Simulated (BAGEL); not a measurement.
**singlet [CF3]+: a chain of runs**

Wanted: the energy (singlet [CF3]+, HF/6-31G), then the energy (doublet CF3, CASPT2(3,3)/6-31G) of CF3. 

The calculation is run with BAGEL 1.2.2.

## Step 1: Starting point

The species is [CF3]+ (4 atoms), meant as a singlet with charge +1. As SMILES of the parent species, `F[C](F)F`. The shape is that of a PBE0-D4/def2-TZVP optimisation. That shape belongs to the parent species and isn't relaxed for this state.

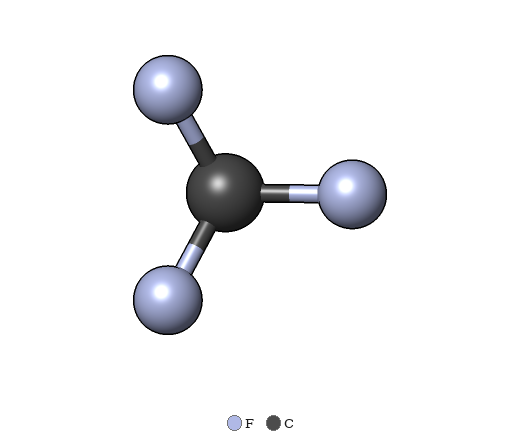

The structure, seen from a chosen angle (fluorine light blue, carbon dark grey).

## Step 2: The energy at HF/6-31G (density fitting with svp-jkfit) (run 1)

job.json reads:

```json
{ "bagel" : [

{
  "title" : "molecule",
  "basis" : "6-31g",
  "df_basis" : "svp-jkfit",
  "angstrom" : "true",
  "geometry" : [
    { "atom" : "F", "xyz" : [   -1.258029,    0.025384,    0.271335 ] },
    { "atom" : "C", "xyz" : [   -0.046750,   -0.061106,   -0.293716 ] },
    { "atom" : "F", "xyz" : [    0.694046,   -1.071011,    0.267525 ] },
    { "atom" : "F", "xyz" : [    0.608316,    1.106198,   -0.247382 ] }
  ]
},
{ "title" : "hf", "charge" : 1 },
{ "title" : "print", "file" : "orbitals.molden", "orbitals" : "true" }

]}
```

Run with:

```sh
$ BAGEL_NUM_THREADS=1 BAGEL job.json > job.out
```

What it wrote:

```text
* using 1 threads per process

  ===============================================================
  ===============================================================

  *** Geometry ***

  { "atom" : "F", "xyz" : [     -2.377330,      0.047969,      0.512749 ] },
  { "atom" : "C", "xyz" : [     -0.088345,     -0.115474,     -0.555043 ] },
  { "atom" : "F", "xyz" : [      1.311557,     -2.023917,      0.505549 ] },
  { "atom" : "F", "xyz" : [      1.149551,      2.090411,     -0.467484 ] },

  Number of auxiliary basis functions:      306

  Since a DF basis is specified, we compute 2- and 3-index integrals:
    o Being stored without compression. Storage requirement is 0.003 GB

  Number of basis functions:       36
  Number of electrons      :       33

    * METHOD: MOLECULE                             0.06

  *** RHF ***

  === Nuclear Repulsion ===
   121.1036257100

      * DIIS with orbital gradients will be used.

  === RHF iteration (6-31g) ===
      0       -335.20608504          0.05280747           0.01
      1       -335.35325759          0.04720508           0.01
      2       -335.55286295          0.00260649           0.01
      3       -335.55487322          0.00085547           0.01
      4       -335.55507050          0.00038557           0.01
      5       -335.55509489          0.00012906           0.01
      6       -335.55509998          0.00002599           0.01
      7       -335.55510021          0.00001003           0.01
      8       -335.55510025          0.00000503           0.01
      9       -335.55510026          0.00000196           0.01
     10       -335.55510026          0.00000074           0.01
     11       -335.55510026          0.00000036           0.01
     12       -335.55510026          0.00000017           0.01
     13       -335.55510026          0.00000006           0.01
     14       -335.55510026          0.00000002           0.01
     15       -335.55510026          0.00000001           0.01
    * SCF iteration converged.

    * Permanent dipole moment:
           (    0.145154,     0.163732,     0.863778) a.u.

    * METHOD: HF                                   0.19

    * METHOD: PRINT                                0.00

  ===============================================================
```

Run time: 0.38 s. Hardware: 1 thread of Arm Neoverse V1, shared host.

## Step 3: Doublet neutral CF3: the energy at CASPT2(3,3)/6-31G (density fitting with svp-jkfit) (run 2)

input.json reads:

```json
{ "bagel" : [

{
  "title" : "molecule",
  "basis" : "6-31g",
  "df_basis" : "svp-jkfit",
  "angstrom" : true,
  "geometry" : [
    { "atom" : "F", "xyz" : [   -1.258029,    0.025384,    0.271335 ] },
    { "atom" : "C", "xyz" : [   -0.046750,   -0.061106,   -0.293716 ] },
    { "atom" : "F", "xyz" : [    0.694046,   -1.071011,    0.267525 ] },
    { "atom" : "F", "xyz" : [    0.608316,    1.106198,   -0.247382 ] }
  ]
},
{ "title" : "hf", "charge" : 1 },
{ "title" : "casscf", "nstate" : 1, "nact" : 3, "nclosed" : 15, "nspin" : 1, "active" : [5, 17, 20], "maxiter" : 200, "natocc" : true },
{ "title" : "print", "file" : "orbitals.molden", "orbitals" : true },
{ "title" : "smith", "method" : "caspt2", "ms" : true, "xms" : true, "sssr" : true, "shift" : 0.2, "ncore" : 4 }

]}
```

Run with:

```sh
$ BAGEL_NUM_THREADS=1 BAGEL input.json > input.out
```

What it wrote:

```text
* using 1 threads per process

  ===============================================================
  ===============================================================

  *** Geometry ***

  { "atom" : "F", "xyz" : [     -2.377330,      0.047969,      0.512749 ] },
  { "atom" : "C", "xyz" : [     -0.088345,     -0.115474,     -0.555043 ] },
  { "atom" : "F", "xyz" : [      1.311557,     -2.023917,      0.505549 ] },
  { "atom" : "F", "xyz" : [      1.149551,      2.090411,     -0.467484 ] },

  Number of auxiliary basis functions:      306

  Since a DF basis is specified, we compute 2- and 3-index integrals:
    o Being stored without compression. Storage requirement is 0.003 GB

  Number of basis functions:       36
  Number of electrons      :       33

    * METHOD: MOLECULE                             0.06

  *** RHF ***

  === Nuclear Repulsion ===
   121.1036257100

      * DIIS with orbital gradients will be used.

  === RHF iteration (6-31g) ===
      0       -335.20608504          0.05280747           0.01
      1       -335.35325759          0.04720508           0.01
      2       -335.55286295          0.00260649           0.01
      3       -335.55487322          0.00085547           0.01
      4       -335.55507050          0.00038557           0.01
      5       -335.55509489          0.00012906           0.01
      6       -335.55509998          0.00002599           0.01
      7       -335.55510021          0.00001003           0.01
      8       -335.55510025          0.00000503           0.01
      9       -335.55510026          0.00000196           0.01
     10       -335.55510026          0.00000074           0.01
     11       -335.55510026          0.00000036           0.01
     12       -335.55510026          0.00000017           0.01
     13       -335.55510026          0.00000006           0.01
     14       -335.55510026          0.00000002           0.01
     15       -335.55510026          0.00000001           0.01
    * SCF iteration converged.

    * Permanent dipole moment:
           (    0.145154,     0.163732,     0.863778) a.u.

    * METHOD: HF                                   0.19

  ---------------------------
      CASSCF calculation
  ---------------------------

    ==== Active orbitals : =====
         Orbital 5
         Orbital 17
         Orbital 20
    ============================

    * nstate   :      1
    * nclosed  :     15
    * nact     :      3
    * nvirt    :     18
  === CASSCF iteration (6-31g) ===

    * Using the second-order algorithm

      0  0      -335.95692629     4.06e-02      0.01

      1  0      -336.01280548     2.46e-03      0.05

      2  0      -336.01550540     9.21e-04      0.05

      3  0      -336.02924467     1.75e-03      0.07

      4  0      -336.03723895     1.78e-03      0.06

      5  0      -336.03785566     6.70e-04      0.06

      6  0      -336.03787694     2.45e-04      0.06

      7  0      -336.03787907     8.43e-05      0.07

      8  0      -336.03787931     2.86e-05      0.06

      9  0      -336.03787934     9.65e-06      0.06

     10  0      -336.03787934     3.26e-06      0.06

     11  0      -336.03787934     1.10e-06      0.06

     12  0      -336.03787934     3.71e-07      0.05

     13  0      -336.03787934     1.25e-07      0.05

     14  0      -336.03787934     4.23e-08      0.05

     15  0      -336.03787934     1.43e-08      0.05

     16  0      -336.03787934     4.81e-09      0.04

    * Second-order optimization converged. *

     guess   0:   closed 1..                  open .1.

  === FCI iteration ===

      0  0      -336.01239576     7.63e-02      0.00
      1  0      -336.03772343     4.59e-03      0.00
      2  0      -336.03787617     5.55e-04      0.00
      3  0      -336.03787931     6.60e-05      0.00
      4  0      -336.03787934     7.46e-06      0.00
      5  0      -336.03787934     3.32e-07      0.00
      6  0      -336.03787934     6.23e-08      0.00
      7  0 *    -336.03787934     2.47e-15      0.00

     * ci vector, state   0, <S^2> = 0.7500
       2a.     0.9937720121
       .a2     0.1042655428

    * METHOD: CASSCF                               0.95

    * METHOD: PRINT                                0.00

  === SMITH program ===

    * freezing 4 orbitals

    * Approximate memory requirement for SMITH calulation per MPI process:
      o Storage requirement for T-amplitude, lambda, and residual is 0.00 GB
      o Storage requirement for MO integrals is 0.00 GB
    * Calculating and saving rdm4f

    * Zeroth order energy : state  0       -2.0755916548

    * CASPT2 iteration is performed using redundant basis

      ---- iteration ----

        0    -0.39542986     0.00999411      0.01
        1    -0.39688401     0.00159979      0.01
        2    -0.39692617     0.00018295      0.01
        3    -0.39692691     0.00003251      0.01
        4    -0.39692694     0.00000474      0.01
        5    -0.39692694     0.00000088      0.01

      -------------------

    * CASPT2 energy : state  0     -336.4549879573
        w/o shift correction       -336.4348062793
        reference weight              0.9083407930

    * METHOD: SMITH                                0.11

  ===============================================================
```

It took 1.4 s on 1 thread of Arm Neoverse V1, shared host.

## Step 4: Summary of results

| quantity | value |
| --- | --- |
| run 1, HF/6-31G: total energy | -335.55510 Eh |
| run 1, HF/6-31G: HOMO energy | -28.06 eV |
| run 1, HF/6-31G: LUMO energy | -10.93 eV |
| run 1, HF/6-31G: HOMO–LUMO gap | 17.13 eV |
| doublet neutral CF3: total energy | -336.45499 Eh |
